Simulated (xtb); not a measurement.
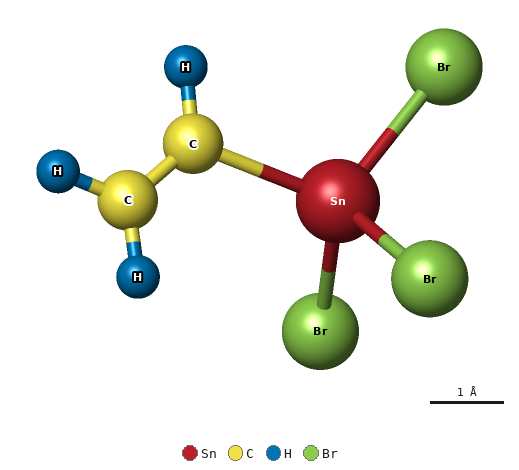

Fig. 1: The input geometry (ball-and-stick view, seen at a tilt). Sticks mark near contacts.

Geometry relaxation, with input and output: C$_{2}$H$_{3}$Br$_{3}$Sn (part 1 of 2)

System: C$_{2}$H$_{3}$Br$_{3}$Sn (Sn(vinyl)Br3), SMILES C=[CH][Sn]([Br])([Br])[Br].
Method: GFN2-xTB (xtb 6.7.1).

The geometry comes from this level: GFN2-xTB.

Input (geom.xyz):
```
9
C2H3Br3Sn
Sn    -0.18530000     0.32599000    -1.27822000
C     -0.19669000     0.31210000     0.96842000
C      0.37494000    -0.64687000     1.64825000
H     -0.71311000     1.16382000     1.37835000
H      0.88273000    -1.48324000     1.19376000
H      0.36128000    -0.63994000     2.73115000
Br     2.18627000     0.32105000    -2.20372000
Br    -1.37149000     2.37765000    -2.19960000
Br    -1.33863000    -1.73055000    -2.23838000
```

File .CHRG:
```
0
```

File .UHF:
```
0
```

Launched with:
```bash
xtb geom.xyz -o vtight --gfn2 -P 1 > geom.out
```

Log:
```
* xtb version 6.7.1
   ID    Z sym.   atoms
    1   50 Sn     1
    2    6 C      2, 3
    3    1 H      4-6
    4   35 Br     7-9

           -------------------------------------------------
          |                Calculation Setup                |
           -------------------------------------------------

          program call               : xtb geom.xyz -o vtight --gfn2 -P 1
          coordinate file            : geom.xyz
          omp threads                :                     1

           -------------------------------------------------
          |                 G F N 2 - x T B                 |
           -------------------------------------------------

      * Hamiltonian:
        H0-scaling (s, p, d)           1.850000    2.230000    2.230000
        zeta-weighting                 0.500000
      * Dispersion:
        s8                             2.700000
        a1                             0.520000
        a2                             5.000000
        s9                             5.000000
      * Repulsion:
        kExp                           1.500000    1.000000
        rExp                           1.000000
      * Coulomb:
        alpha                          2.000000
        third order                    shell-resolved
        anisotropic                    true
        a3                             3.000000
        a5                             4.000000
        cn-shift                       1.200000
        cn-exp                         4.000000
        max-rad                        5.000000

          ...................................................
          :                      SETUP                      :
          :.................................................:
          :  # basis functions                  51          :
          :  # atomic orbitals                  47          :
          :  # shells                           19          :
          :  # electrons                        36          :
          :  max. iterations                   250          :
          :  Hamiltonian                  GFN2-xTB          :
          :  restarted?                      false          :
          :  GBSA solvation                  false          :
          :  PC potential                    false          :
          :  electronic temp.          300.0000000     K    :
          :  accuracy                    1.0000000          :
          :  -> integral cutoff          0.2500000E+02      :
          :  -> integral neglect         0.1000000E-07      :
          :  -> SCF convergence          0.1000000E-05 Eh   :
          :  -> wf. convergence          0.1000000E-03 e    :
          :  Broyden damping             0.4000000          :
          :  net charge                          0          :
          :  unpaired electrons                  0          :
          ...................................................

 iter      E             dE          RMSdq      gap      omega  full diag
   1    -18.4604766 -0.184605E+02  0.112E+01    2.52       0.0  T
   2    -15.1872148  0.327326E+01  0.146E+01    3.65       1.0  T
   3    -20.3733391 -0.518612E+01  0.432E+00    2.17       1.0  T
   4    -20.2001305  0.173209E+00  0.538E+00    1.92       1.0  T
   5    -20.3408237 -0.140693E+00  0.266E+00    2.27       1.0  T
   6    -20.3669313 -0.261076E-01  0.177E+00    1.91       1.0  T
   7    -20.3655855  0.134584E-02  0.120E+00    1.98       1.0  T
   8    -20.3753504 -0.976492E-02  0.618E-01    1.92       1.0  T
   9    -20.3788831 -0.353266E-02  0.518E-01    1.84       1.0  T
  10    -20.3789660 -0.828887E-04  0.401E-01    1.85       1.0  T
  11    -20.3802173 -0.125135E-02  0.686E-02    1.87       1.0  T
  12    -20.3802315 -0.141988E-04  0.474E-02    1.87       1.0  T
  13    -20.3802368 -0.530791E-05  0.106E-02    1.87       3.1  T
  14    -20.3802372 -0.353513E-06  0.887E-03    1.87       3.8  T
  15    -20.3802375 -0.329185E-06  0.427E-03    1.87       7.8  T
  16    -20.3802376 -0.120338E-06  0.513E-04    1.87      65.0  T
  17    -20.3802376  0.638934E-08  0.115E-03    1.87      29.0  T
  18    -20.3802376 -0.523863E-08  0.447E-04    1.87      74.6  T

   *** convergence criteria satisfied after 18 iterations ***

         #    Occupation            Energy/Eh            Energy/eV
      -------------------------------------------------------------
         1        2.0000           -0.8835479             -24.0426
       ...           ...                  ...                  ...
        12        2.0000           -0.4639636             -12.6251
        13        2.0000           -0.4426127             -12.0441
        14        2.0000           -0.4425530             -12.0425
        15        2.0000           -0.4376862             -11.9100
        16        2.0000           -0.4360535             -11.8656
        17        2.0000           -0.4357896             -11.8584
        18        2.0000           -0.4333653             -11.7925 (HOMO)
        19                         -0.3645159              -9.9190 (LUMO)
        20                         -0.2902218              -7.8973
        21                         -0.1623708              -4.4183
        22                         -0.1525219              -4.1503
        23                         -0.1424299              -3.8757
       ...                                ...                  ...
        47                          1.1964001              32.5557
      -------------------------------------------------------------
                  HL-Gap            0.0688494 Eh            1.8735 eV
             Fermi-level           -0.3989406 Eh          -10.8557 eV

 SCC (total)                   0 d,  0 h,  0 min,  0.027 sec
 SCC setup                      ...        0 min,  0.000 sec (  0.478%)
 Dispersion                     ...        0 min,  0.000 sec (  0.205%)
 classical contributions        ...        0 min,  0.000 sec (  0.193%)
 integral evaluation            ...        0 min,  0.003 sec ( 12.609%)
 iterations                     ...        0 min,  0.016 sec ( 59.000%)
 molecular gradient             ...        0 min,  0.007 sec ( 26.853%)
 printout                       ...        0 min,  0.000 sec (  0.606%)

         :::::::::::::::::::::::::::::::::::::::::::::::::::::
         ::                     SUMMARY                     ::
         :::::::::::::::::::::::::::::::::::::::::::::::::::::
         :: total energy             -20.261910861922 Eh    ::
         :: gradient norm              0.000022034961 Eh/a0 ::
         :: HOMO-LUMO gap              1.873486345830 eV    ::
         ::.................................................::
         :: SCC energy               -20.380203032878 Eh    ::
         :: -> isotropic ES            0.000309155142 Eh    ::
         :: -> anisotropic ES          0.001972513159 Eh    ::
         :: -> anisotropic XC          0.003765048773 Eh    ::
         :: -> dispersion             -0.009856335066 Eh    ::
         :: repulsion energy           0.118292170957 Eh    ::
         :: add. restraining           0.000000000000 Eh    ::
         :: total charge              -0.000000000000 e     ::
         :::::::::::::::::::::::::::::::::::::::::::::::::::::

      -----------------------------------------------------------
     |                   =====================                   |
     |                        A N C O P T                        |
     |                   =====================                   |
     |               Approximate Normal Coordinate               |
     |                Rational Function Optimizer                |
      -----------------------------------------------------------
      -----------------------------------------------------------
     |                   =====================                   |
     |                        A N C O P T                        |
     |                   =====================                   |
     |               Approximate Normal Coordinate               |
     |                Rational Function Optimizer                |
      -----------------------------------------------------------

          ...................................................
          :                      SETUP                      :
          :.................................................:
          :   optimization level         verytight          :
          :   max. optcycles                   200          :
          :   ANC micro-cycles                  20          :
          :   degrees of freedom                21          :
          :.................................................:
          :   RF solver                   davidson          :
          :   write xtbopt.log                true          :
          :   linear?                        false          :
          :   energy convergence         0.1000000E-06 Eh   :
          :   grad. convergence          0.2000000E-03 Eh/α :
          :   maxmium RF displ.          1.0000000          :
          :   Hlow (freq-cutoff)         0.1000000E-01      :
          :   Hmax (freq-cutoff)         5.0000000          :
          :   S6 in model hess.         20.0000000          :
          ...................................................

generating ANC from exact Hessian ...
Using Lindh-Hessian (1995)
 Shifting diagonal of input Hessian by    9.6361525092805850E-003
 Lowest  eigenvalues of input Hessian
    0.000000    0.000000    0.000000    0.000000    0.000000    0.000000
    0.010000    0.010024    0.010036    0.010630    0.010637    0.010719
    0.012348    0.014912    0.029382    0.034727    0.050547    0.053014
 Highest eigenvalues
    0.183632    0.278958    0.555225    0.922560    1.333768    1.895988

........................................................................
.............................. CYCLE    1 ..............................
........................................................................

 iter      E             dE          RMSdq      gap      omega  full diag
   1    -20.3802376 -0.203802E+02  0.132E-04    1.87       0.0  T
   2    -20.3802376  0.538027E-09  0.305E-04    1.87     109.2  T
   3    -20.3802376 -0.639524E-09  0.133E-04    1.87     250.1  T
     SCC iter.                  ...        0 min,  0.003 sec
     gradient                   ...        0 min,  0.007 sec
 * total energy  :   -20.2619109 Eh     change       -0.1420542E-08 Eh
   gradient norm :     0.0000213 Eh/α   predicted     0.0000000E+00 (-100.00%)
   displ. norm   :     0.0014040 α      lambda       -0.9329851E-08
   maximum displ.:     0.0008649 α      in ANC's #2, #3, #1, ...

   *** GEOMETRY OPTIMIZATION CONVERGED AFTER 1 ITERATIONS ***

------------------------------------------------------------------------
 total energy gain   :        -0.0000000 Eh       -0.0000 kcal/mol
 total RMSD          :         0.0000000 a0        0.0000 Å
 total power (kW/mol):        -0.0000037 (step)   -0.0002 (real)
------------------------------------------------------------------------

 ANCopt (total)                0 d,  0 h,  0 min,  0.015 sec
 optimizer setup                ...        0 min,  0.000 sec (  0.499%)
 model hessian                  ...        0 min,  0.000 sec (  2.770%)
 ANC generation                 ...        0 min,  0.000 sec (  1.386%)
 coordinate transformation      ...        0 min,  0.000 sec (  0.134%)
 single point calculation       ...        0 min,  0.014 sec ( 92.202%)
 optimization log               ...        0 min,  0.000 sec (  0.739%)
 hessian update                 ...        0 min,  0.000 sec (  0.006%)
 rational function              ...        0 min,  0.000 sec (  1.521%)

================
 final structure:
================
```

Run time: the xtb run behind this (9 atoms in its input) took 0.15 s of wall time on one thread of Intel Xeon at 2.7 GHz. The host was shared with other jobs.
